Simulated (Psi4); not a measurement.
# ClH4SSi2 (SMILES [SiH2]S[SiH2]Cl): UB3LYP/def2-SVP (density fitting, sweep point 4)

Wanted: energy and forces of ClH4SSi2. 

Program for the calculation: Psi4 1.11.

### 1 The system as given

The species is ClH4SSi2 (8 atoms), typed as a doublet with charge 0. As SMILES, `[SiH2]S[SiH2]Cl`. The shape is that of a PBE0-D4/def2-TZVP optimisation.

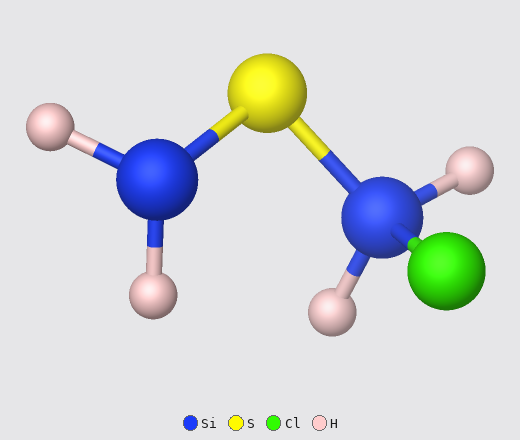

Viewed from a chosen angle; silicon blue, sulfur yellow, chlorine green, hydrogen pink.

### 2 Energy and gradient at UB3LYP/def2-SVP (density fitting, sweep point 4)

clh4ssi2.in

```
memory 1600 MB

molecule mol {
  0 2
  Si    -0.830000     1.647200     0.145600
  S      0.976900     0.723000     0.822600
  Si     0.614000    -1.237900     0.096600
  Cl    -1.107300    -2.038700     0.879200
  H     -1.242500     1.052400    -1.158400
  H     -0.531700     3.098400     0.001500
  H      0.452700    -1.236900    -1.373300
  H      1.760100    -2.064600     0.530300
  symmetry c1
}

set {
  basis def2-SVP
  reference uks
  scf_type df
  scf_initial_accelerator ediis
}

E, wfn = gradient("b3lyp", return_wfn=True)
print_variables()
```

On the command line:

```sh
$ psi4 -n 1 clh4ssi2.in clh4ssi2.out
```

clh4ssi2.out:

```text
Psi4 1.11 release

gradient() will perform analytic gradient computation.

   => Loading Basis Set <=

    Name: DEF2-SVP
    Role: ORBITAL
    Keyword: BASIS

         ---------------------------------------------------------
                                   SCF
                              UKS Reference
                        1 Threads,   1525 MiB Core
         ---------------------------------------------------------

  ==> Geometry <==

    Molecular point group: c1
    Full point group: C1

    Geometry (in Angstrom), charge = 0, multiplicity = 2:

       Center              X                  Y                   Z               Mass
    ------------   -----------------  -----------------  -----------------  -----------------
         SI          -0.726881093148     1.929791974049    -0.341339364905    27.976926534650
         S            1.080018906852     1.005591974049     0.335660635095    31.972071174400
         SI           0.717118906852    -0.955308025951    -0.390339364905    27.976926534650
         CL          -1.004181093148    -1.756108025951     0.392260635095    34.968852682000
         H           -1.139381093148     1.334991974049    -1.645339364905     1.007825032230
         H           -0.428581093148     3.380991974049    -0.485439364905     1.007825032230
         H            0.555818906852    -0.954308025951    -1.860239364905     1.007825032230
         H            1.863218906852    -1.782008025951     0.043360635095     1.007825032230

  Running in c1 symmetry.

  Rotational constants: A =      0.13733  B =      0.05344  C =      0.04252 [cm^-1]
  Rotational constants: A =   4117.17105  B =   1602.05921  C =   1274.83419 [MHz]
  Nuclear repulsion =  330.233277167584390

  Charge       = 0
  Multiplicity = 2
  Electrons    = 65
  Nalpha       = 33
  Nbeta        = 32

  ==> Algorithm <==

  SCF Algorithm Type is DF.
  DIIS enabled.
  MOM disabled.
  Fractional occupation disabled.
  Guess Type is SAD.
  Energy threshold   = 1.00e-08
  Density threshold  = 1.00e-08
  Integral threshold = 1.00e-12

  ==> Primary Basis <==

  Basis Set: DEF2-SVP
    Blend: DEF2-SVP
    Number of shells: 44
    Number of basis functions: 92
    Number of Cartesian functions: 96
    Spherical Harmonics?: true
    Max angular momentum: 2

  ==> DFT Potential <==

   => LibXC <=

    Version 7.1.2

   => Composite Functional: B3LYP <=

    B3LYP Hyb-GGA Exchange-Correlation Functional

    Deriv               =              1
    GGA                 =           TRUE
    Meta                =          FALSE

    Exchange Hybrid     =           TRUE
    MP2 Hybrid          =          FALSE

   => Exchange Functionals <=

    0.0800   Slater exchange
    0.7200         Becke 88

   => Exact (HF) Exchange <=

    0.2000               HF

   => Correlation Functionals <=

    0.1900   Vosko, Wilk & Nusair (VWN5_RPA)
    0.8100   Lee, Yang & Parr

   => LibXC Density Thresholds  <==

    XC_HYB_GGA_XC_B3LYP:  1.00E-15

   => Molecular Quadrature <=

    Radial Scheme          =       TREUTLER
    Pruning Scheme         =           NONE
    Nuclear Scheme         =       TREUTLER

    Blocking Scheme        =         OCTREE
    BS radius alpha        =              1
    Pruning alpha          =              1
    Radial Points          =             75
    Spherical Points       =            302
    Total Points           =         170576
    Total Blocks           =           1342
    Max Points             =            256
    Max Functions          =             88
    Weights Tolerance      =       1.00E-15

   => Loading Basis Set <=

    Name: (DEF2-SVP AUX)
    Role: JKFIT
    Keyword: DF_BASIS_SCF

  ==> Integral Setup <==

  DFHelper Memory: AOs need 0.039 GiB; user supplied 0.787 GiB.
  SCF_SUBTYPE=INCORE selected. In-core MEM_DF algorithm will be used.
  Using in-core AOs.

  ==> MemDFJK: Density-Fitted J/K Matrices <==

    J tasked:                   Yes
    K tasked:                   Yes
    wK tasked:                   No
    Memory [MiB]:               806
    Algorithm:                 Core
    Schwarz Cutoff:           1E-12
    Mask sparsity (%):       4.7732
    Fitting Condition:        1E-10

   => Auxiliary Basis Set <=

  Basis Set: (DEF2-SVP AUX)
    Blend: DEF2-UNIVERSAL-JKFIT
    Number of shells: 176
    Number of basis functions: 584
    Number of Cartesian functions: 700
    Spherical Harmonics?: true
    Max angular momentum: 4

  Cached 100.0% of DFT collocation blocks in 0.330 [GiB].

  Minimum eigenvalue in the overlap matrix is 8.9636793834E-03.
  Reciprocal condition number of the overlap matrix is 2.0616022261E-03.
    Using symmetric orthogonalization.

  ==> Pre-Iterations <==

  SCF Guess: Superposition of Atomic Densities via on-the-fly atomic UHF (no occupation information).

   -------------------------
    Irrep   Nso     Nmo
   -------------------------
     A         92      92
   -------------------------
    Total      92      92
   -------------------------

  ==> Iterations <==

                           Total Energy        Delta E     RMS |[F,P]|

   @DF-UKS iter SAD: -1439.18256893508214   -1.43918e+03   0.00000e+00
   @DF-UKS iter   1: -1439.38895314042725   -2.06384e-01   3.18955e-03 EDIIS/DIIS
   @DF-UKS iter   2: -1439.41824560883606   -2.92925e-02   2.16729e-03 EDIIS/DIIS
   @DF-UKS iter   3: -1439.43976736871605   -2.15218e-02   5.38159e-04 EDIIS/DIIS
   @DF-UKS iter   4: -1439.44146174208481   -1.69437e-03   1.25246e-04 EDIIS/DIIS
   @DF-UKS iter   5: -1439.44155439749011   -9.26554e-05   3.33467e-05 DIIS
   @DF-UKS iter   6: -1439.44156210952042   -7.71203e-06   7.96694e-06 DIIS
   @DF-UKS iter   7: -1439.44156262433944   -5.14819e-07   3.16961e-06 DIIS
   @DF-UKS iter   8: -1439.44156270241638   -7.80769e-08   1.13638e-06 DIIS
   @DF-UKS iter   9: -1439.44156271283941   -1.04230e-08   4.11665e-07 DIIS
   @DF-UKS iter  10: -1439.44156271405177   -1.21236e-09   9.90977e-08 DIIS
   @DF-UKS iter  11: -1439.44156271412044   -6.86668e-11   3.63298e-08 DIIS
   @DF-UKS iter  12: -1439.44156271412930   -8.86757e-12   8.56250e-09 DIIS
  Energy and wave function converged.

  ==> Post-Iterations <==

   Electrons on quadrature grid:
      Nalpha   =   33.0000101783 ; deviation = 1.018e-05
      Nbeta    =   32.0000052806 ; deviation = 5.281e-06
      Ntotal   =   65.0000154588 ; deviation = 1.546e-05

   @Spin Contamination Metric:   1.513752350E-03
   @S^2 Expected:                7.500000000E-01
   @S^2 Observed:                7.515137523E-01
   @S   Expected:                5.000000000E-01
   @S   Observed:                5.000000000E-01

    Orbital Energies [Eh]
    ---------------------

    Alpha Occupied:

       1A   -101.502547     2A    -88.847360     3A    -66.175423
       4A    -66.141536     5A     -9.458623     6A     -7.946489
       7A     -7.224992     8A     -7.218899     9A     -7.218522
      10A     -5.913342    11A     -5.911378    12A     -5.908058
      13A     -5.341915    14A     -5.312353    15A     -3.705603
      16A     -3.703589    17A     -3.701488    18A     -3.676509
      19A     -3.673754    20A     -3.671480    21A     -0.834791
      22A     -0.746948    23A     -0.553603    24A     -0.519111
      25A     -0.408099    26A     -0.405835    27A     -0.394166
      28A     -0.357572    29A     -0.349714    30A     -0.325113
      31A     -0.316278    32A     -0.298642    33A     -0.215660

    Alpha Virtual:

      34A     -0.003430    35A      0.006120    36A      0.016057
      37A      0.033127    38A      0.057981    39A      0.059407
      40A      0.099705    41A      0.162380    42A      0.213998
      43A      0.261803    44A      0.274646    45A      0.298007
      46A      0.308143    47A      0.333792    48A      0.343278
      49A      0.366696    50A      0.372491    51A      0.387615
      52A      0.448690    53A      0.465581    54A      0.494478
      55A      0.526153    56A      0.532058    57A      0.541275
      58A      0.559075    59A      0.595046    60A      0.612599
      61A      0.670991    62A      0.681852    63A      0.723436
      64A      0.738248    65A      0.753816    66A      0.767679
      67A      0.774938    68A      0.805122    69A      0.822628
      70A      0.867182    71A      0.881326    72A      0.888287
      73A      0.916115    74A      0.918302    75A      0.966269
      76A      0.989652    77A      1.019691    78A      1.131775
      79A      1.196198    80A      1.334234    81A      1.441463
      82A      1.476495    83A      1.561743    84A      1.571087
      85A      1.589214    86A      1.616299    87A      1.680740
      88A      1.716875    89A      1.994354    90A      2.024910
      91A      2.161426    92A      2.176675

    Beta Occupied:

       1A   -101.502506     2A    -88.846604     3A    -66.175412
       4A    -66.138316     5A     -9.458585     6A     -7.945749
       7A     -7.224907     8A     -7.218851     9A     -7.218478
      10A     -5.912576    11A     -5.910596    12A     -5.906323
      13A     -5.341901    14A     -5.308370    15A     -3.705580
      16A     -3.703571    17A     -3.701469    18A     -3.671745
      19A     -3.669129    20A     -3.666965    21A     -0.834483
      22A     -0.742216    23A     -0.548063    24A     -0.506749
      25A     -0.406226    26A     -0.403836    27A     -0.391401
      28A     -0.351848    29A     -0.343996    30A     -0.323437
      31A     -0.314567    32A     -0.286638

    Beta Virtual:

      33A     -0.111201    34A      0.003991    35A      0.008804
      36A      0.025354    37A      0.037285    38A      0.059906
      39A      0.070254    40A      0.109312    41A      0.171133
      42A      0.218827    43A      0.265070    44A      0.276513
      45A      0.300804    46A      0.313124    47A      0.342061
      48A      0.352198    49A      0.374614    50A      0.386242
      51A      0.417879    52A      0.452686    53A      0.478826
      54A      0.499657    55A      0.533103    56A      0.545282
      57A      0.548314    58A      0.565527    59A      0.603287
      60A      0.615418    61A      0.676872    62A      0.691846
      63A      0.727449    64A      0.744046    65A      0.756595
      66A      0.769378    67A      0.776611    68A      0.808013
      69A      0.830395    70A      0.872387    71A      0.889742
      72A      0.892646    73A      0.919760    74A      0.921560
      75A      0.967446    76A      0.990115    77A      1.020878
      78A      1.136741    79A      1.199316    80A      1.335167
      81A      1.449540    82A      1.477629    83A      1.571193
      84A      1.575758    85A      1.591676    86A      1.617475
      87A      1.688469    88A      1.717921    89A      2.001683
      90A      2.026553    91A      2.168400    92A      2.178829

    Final Occupation by Irrep:
              A
    DOCC [    32 ]
    SOCC [     1 ]
    NA   [    33 ]
    NB   [    32 ]

  @DF-UKS Final Energy: -1439.44156271412930

   => Energetics <=

    Nuclear Repulsion Energy =            330.2332771675843901
    One-Electron Energy =               -2647.8836761414477223
    Two-Electron Energy =                 956.6369123158339107
    DFT Exchange-Correlation Energy =     -78.4280760560995986
    Empirical Dispersion Energy =           0.0000000000000000
    VV10 Nonlocal Energy =                  0.0000000000000000
    Total Energy =                      -1439.4415627141293044

  UHF NO Occupations:
  HONO-2 :   31  A 1.9999236
  HONO-1 :   32  A 1.9994333
  HONO-0 :   33  A 1.0000000
  LUNO+0 :   34  A 0.0005667
  LUNO+1 :   35  A 0.0000764
  LUNO+2 :   36  A 0.0000512
  LUNO+3 :   37  A 0.0000422

Computation Completed

Properties will be evaluated at   0.000000,   0.000000,   0.000000 [a0]

Properties computed using the SCF density matrix

 Multipole Moments:

 ------------------------------------------------------------------------------------
     Multipole            Electronic (a.u.)      Nuclear  (a.u.)        Total (a.u.)
 ------------------------------------------------------------------------------------

 L = 1.  Multiply by 2.5417464519 to convert [e a0] to [Debye]
 Dipole X            :         -1.6561280            1.7454057            0.0892777
 Dipole Y            :         -3.4448046            3.5112591            0.0664545
 Dipole Z            :          3.7251437           -4.0669906           -0.3418469
 Magnitude           :                                                    0.3595080

 ------------------------------------------------------------------------------------

	total time  =          7 seconds =       0.12 minutes

         ------------------------------------------------------------
                                   SCF GRAD
         ------------------------------------------------------------

  ==> Geometry <==

    Molecular point group: c1
    Full point group: C1

    Geometry (in Angstrom), charge = 0, multiplicity = 2:

       Center              X                  Y                   Z               Mass
    ------------   -----------------  -----------------  -----------------  -----------------
         SI          -0.726881093148     1.929791974049    -0.341339364905    27.976926534650
         S            1.080018906852     1.005591974049     0.335660635095    31.972071174400
         SI           0.717118906852    -0.955308025951    -0.390339364905    27.976926534650
         CL          -1.004181093148    -1.756108025951     0.392260635095    34.968852682000
         H           -1.139381093148     1.334991974049    -1.645339364905     1.007825032230
         H           -0.428581093148     3.380991974049    -0.485439364905     1.007825032230
         H            0.555818906852    -0.954308025951    -1.860239364905     1.007825032230
         H            1.863218906852    -1.782008025951     0.043360635095     1.007825032230

  Nuclear repulsion =  330.233277167584390

  ==> Basis Set <==

  Basis Set: DEF2-SVP
    Blend: DEF2-SVP
    Number of shells: 44
    Number of basis functions: 92
    Number of Cartesian functions: 96
    Spherical Harmonics?: true
    Max angular momentum: 2

  ==> DFJKGrad: Density-Fitted SCF Gradients <==

    Gradient:                    1
    J tasked:                  Yes
    K tasked:                  Yes
    wK tasked:                  No
    Integrals threads:           1
    Memory [MiB]:             1144
    Schwarz Cutoff:          1E-12
    Fitting Condition:       1E-10

   => Auxiliary Basis Set <=

  Basis Set: (DEF2-SVP AUX)
    Blend: DEF2-UNIVERSAL-JKFIT
    Number of shells: 176
    Number of basis functions: 584
    Number of Cartesian functions: 700
    Spherical Harmonics?: true
    Max angular momentum: 4

  ==> DFT Potential <==

   => LibXC <=

    Version 7.1.2

   => Composite Functional: B3LYP <=

    B3LYP Hyb-GGA Exchange-Correlation Functional

    Deriv               =              1
    GGA                 =           TRUE
    Meta                =          FALSE

    Exchange Hybrid     =           TRUE
    MP2 Hybrid          =          FALSE

   => Exchange Functionals <=

    0.0800   Slater exchange
    0.7200         Becke 88

   => Exact (HF) Exchange <=

    0.2000               HF

   => Correlation Functionals <=

    0.1900   Vosko, Wilk & Nusair (VWN5_RPA)
    0.8100   Lee, Yang & Parr

   => LibXC Density Thresholds  <==

    XC_HYB_GGA_XC_B3LYP:  1.00E-15

   => Molecular Quadrature <=

    Radial Scheme          =       TREUTLER
    Pruning Scheme         =           NONE
    Nuclear Scheme         =       TREUTLER

    Blocking Scheme        =         OCTREE
    BS radius alpha        =              1
    Pruning alpha          =              1
    Radial Points          =             75
    Spherical Points       =            302
    Total Points           =         170576
    Total Blocks           =           1342
    Max Points             =            256
    Max Functions          =             88
    Weights Tolerance      =       1.00E-15

  -Total Gradient:
     Atom            X                  Y                   Z
    ------   -----------------  -----------------  -----------------
       1        0.007745400047    -0.005011685197    -0.000358558198
       2       -0.008271046070    -0.004092973761    -0.004776267429
       3       -0.006279756968     0.005538303745     0.004407371088
       4        0.009126654225     0.004474221970    -0.004228182828
       5        0.000600940343     0.000415554183     0.002259032159
       6       -0.000288246619    -0.002196183188     0.000432220950
       7       -0.000648798392     0.000122703436     0.002309920206
       8       -0.001968680755     0.000845458789    -0.000086533921

	total time  =          1 seconds =       0.02 minutes

  Variable Map:
  ----------------------------------------------------------------------------
  "CURRENT ENERGY"              =>   -1439.441562714129
  "CURRENT REFERENCE ENERGY"    =>   -1439.441562714129
  "DD SOLVATION ENERGY"         =>       0.000000000000
  "DFT FUNCTIONAL TOTAL ENERGY" =>   -1439.441562714129
  "DFT TOTAL ENERGY"            =>   -1439.441562714129
  "DFT VV10 ENERGY"             =>       0.000000000000
  "DFT XC ENERGY"               =>     -78.428076056100
  "GRID ELECTRONS ALPHA"        =>      33.000010178279
  "GRID ELECTRONS BETA"         =>      32.000005280564
  "GRID ELECTRONS TOTAL"        =>      65.000015458844
  "NUCLEAR REPULSION ENERGY"    =>     330.233277167584
  "ONE-ELECTRON ENERGY"         =>   -2647.883676141448
  "PCM POLARIZATION ENERGY"     =>       0.000000000000
  "PE ENERGY"                   =>       0.000000000000
  "SCF ITERATION ENERGY"        =>   -1439.441562714129
  "SCF ITERATIONS"              =>      12.000000000000
  "SCF TOTAL ENERGY"            =>   -1439.441562714129
  "TWO-ELECTRON ENERGY"         =>     956.636912315834
  "XC GRID RADIAL POINTS"       =>      75.000000000000
  "XC GRID SPHERICAL POINTS"    =>     302.000000000000
  "XC GRID TOTAL POINTS"        =>  170576.000000000000

  Array Variable Map:
  ----------------------------------------------------------------------------
  "CURRENT DIPOLE"              =>       0.089277723751 ... -0.341846884240 1 by 3
  "CURRENT GRADIENT"            =>       0.007745400047 ... -0.000086533921 8 by 3
  "DFT TOTAL GRADIENT"          =>       0.007745400047 ... -0.000086533921 8 by 3
  "SCF DIPOLE"                  =>       0.089277723751 ... -0.341846884240 1 by 3
  "SCF TOTAL ENERGIES"          =>   -1439.182568935082 ... -1439.441562714129 1 by 13
  "SCF TOTAL GRADIENT"          =>       0.007745400047 ... -0.000086533921 8 by 3

    Psi4 run time: 0:00:08.14
```

Run time: 9 s. Hardware: 1 thread of Intel Xeon 6975P-C (Granite Rapids), shared host; peak memory 0.58 GiB.

### 3 Outcome

At UB3LYP/def2-SVP (density fitting, sweep point 4):

| quantity | value |
| --- | --- |
| total energy | -1439.44156 Eh |
| dipole moment | 0.91 D |
| HOMO energy (highest over α and β) | -5.87 eV |
| LUMO energy (lowest over α and β) | -3.03 eV |
| ⟨S²⟩ | 0.752 |
| largest force on an atom | 0.566 eV/Å |

In words: The largest force is 0.57 eV/Å: the shape isn't a stationary point for this species at this level.
